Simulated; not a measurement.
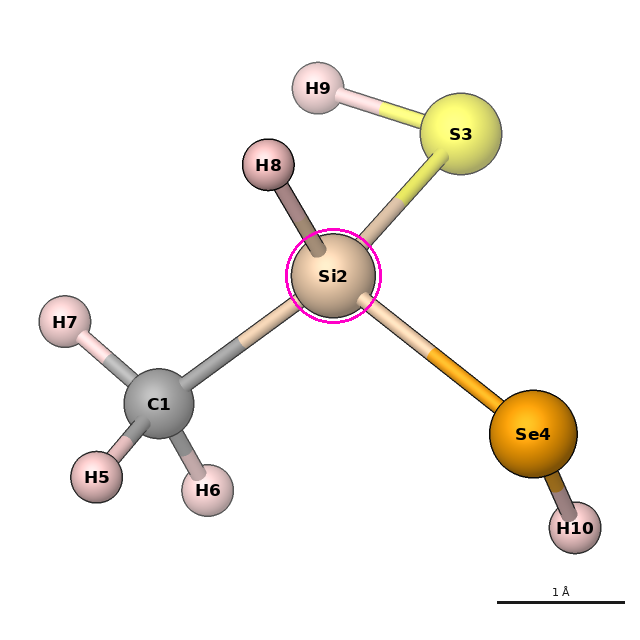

Orthographic view. Distant atoms are faded towards the background colour. Computed geometry: PBE0-D4/def2-TZVP optimisation. No frequency run is at hand to confirm it as a minimum.

Q: Which atoms are bonded to the circled atom?

A: The circled atom is Si2; it is bonded to C1, S3, Se4, H8.

Q: Which atom is farthest from the viewer?

A: H9, 1.6 Å behind the mean position.

Q: Of Se4 and H10, which is nearer the viewer?

A: Se4; the bond to H10 points away from the viewer, so it looks shorter than its 1.47 Å.

The PBE0-D4/def2-TZVP relaxation behind this (10 atoms in its input) needed 40 s (wall time) on 4 threads of Arm Neoverse V1. The host was shared, and the program was a development build.
